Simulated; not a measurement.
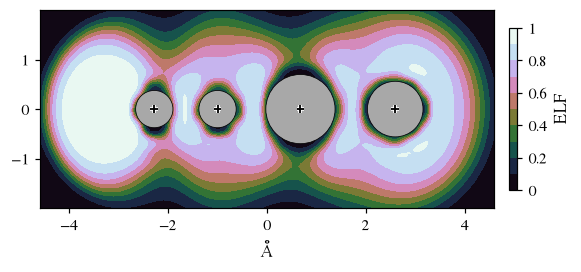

The electron localisation function on a plane through atoms (crosses mark nuclei in the plane; grey discs cover the cores).

Theory: isolated molecule in a Gaussian basis; Kohn-Sham density functional theory, functional PBE0.

Candidates:
A. HNOSi₂
B. C₂SSi
C. C₃H₅BeF

**Which system is this?**

Candidate B: C₂SSi on a plane that holds the molecular axis, which holds C, S and Si. C–C (1.28 Å): the ELF peaks at about 0.90 between the atoms: a short, multiple covalent bond. C–Si (1.68 Å): the ELF peaks at about 0.90 between the atoms, as expected for localised, covalent bonding.

Time and hardware: 3 timed runs behind this (inputs of 4 to 10 atoms) took 5.7 to 6.6 s of wall time each, on 1 to 2 threads of Arm Neoverse V1. The hosts were shared, so the times are rough. The program was a development build.
